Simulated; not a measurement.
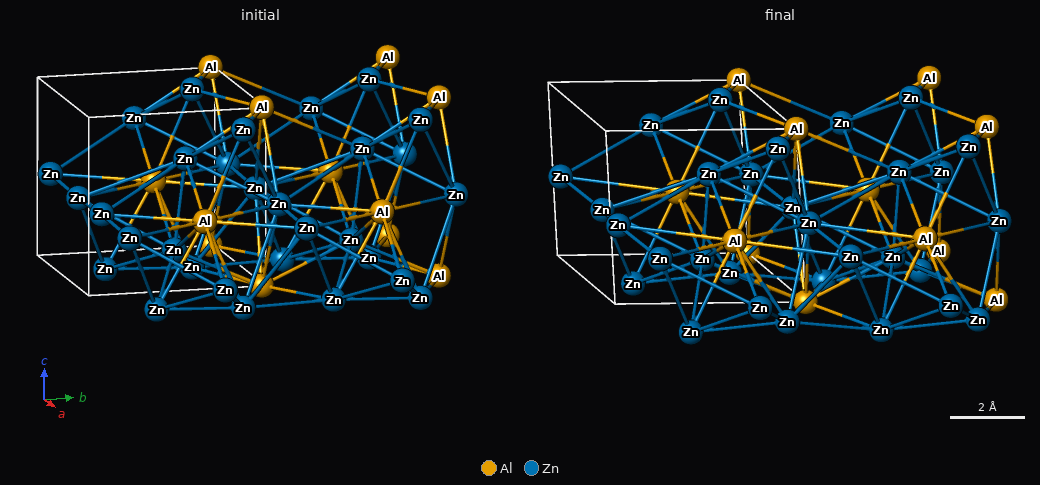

The structure of a crystal of AlZn₃ (a generated structure, set up in P1) (coarse preliminary run) before (left) and after (right) a relaxation, at one scale.

Style: ball-and-stick. Shown: the cell of the calculation, repeated 2 × 2 × 1 with one cell outlined, slightly off an axis.

Level of theory: DFT PBE, scalar-relativistic, plane waves, PAW.

Input file:
```yaml
crystal:
  lattice:
    - [5.1170321939, -0.0478976759, 0.0076783747]
    - [-0.0478976759, 5.0688737067, -0.0315173914]
    - [0.0076783747, -0.0315173914, 5.0075379495]
  atoms:
    - { symbol: Al, position: [0.0230091605, -0.0295529638, 1.0079235691] }
    - { symbol: Al, position: [0.4778724395, 0.5180200161, 0.4956714297] }
    - { symbol: Zn, position: [0.2732445778, -0.0050018944, 0.5184770606] }
    - { symbol: Zn, position: [0.5092395959, 0.7261410924, 0.0064681025] }
    - { symbol: Zn, position: [0.7339356804, 0.0185318577, 0.4864870482] }
    - { symbol: Zn, position: [0.4844047877, 0.2433850602, 0.0177051822] }
    - { symbol: Zn, position: [1.0252792001, 0.5382248868, 0.7452536842] }
    - { symbol: Zn, position: [-0.0269854418, 0.4902519452, 0.2220139235] }
basis:
  ecutwfc: 420
kpoints:
  mp_grid: { grid: [4, 4, 4] }
hamiltonian:
  xc: pbe
scf:
  occupations: { method: gaussian, width: 0.2 }
  lower_state_search: "off"
output:
  forces: true
  stress: true
  eigenvalues: true
relax:
  adjacent_minimum: "off"
  f_tol: 0.025
  max_steps: 60
  cell: { stress_tol: 0.25 }
```

Run as
```bash
dft run input.yaml --threads 1 --pin off --max-ram 2048MiB --backend cpu --events-out ev --progress --plain --runs-dir out
```

### Summarise the run.

The run was cut off at its time limit before the program reported convergence, but its last step already meets the force threshold: the largest component is 0.023 eV/Å against 0.025 eV/Å. The pressure is within 0.19 GPa of its target. Over 9 accepted moves (10 points after the start) the energy falls by 65.5 meV per atom. Largest force component: 1.1 eV/Å at the start, 0.023 eV/Å at the end. The pressure goes from 0.82 to 0.19 GPa. The line search rejected the trial step at point 6 of the run, counted from 0. The largest move relative to the cell is that of Zn6, 0.23 Å roughly along [1 0 −3]. By element the largest moves are Zn 0.23 Å, Al 0.20 Å. The drawn cell changes as follows: a 5.117 → 5.014 Å (−2.0 %), b 5.069 → 5.395 Å (+6.4 %), c 5.008 → 4.827 Å (−3.6 %), α 90.7° → 95.0°, β 89.8° → 96.3°, γ 91.1° → 86.1°; the volume changes by −0.6 %. Near-neighbour distances that change, for instance: Al1–Zn8 2.680 → 3.149 Å, Al2–Zn3 2.836 → 3.230 Å, Al2–Zn5 2.834 → 3.228 Å, Zn6–Zn7 3.133 → 2.781 Å. Bond angles that change, for instance: Al1–Zn3–Zn6 157.3° → 142.0°, Zn5–Zn3–Zn5 171.0° → 158.6°, Al1–Zn7–Zn8 125.4° → 114.5°. The space group stays P1 (No. 1). Cost: 5.3 min on 1 thread of Arm Neoverse V2, with other jobs on the host, peak memory 0.44 GiB.
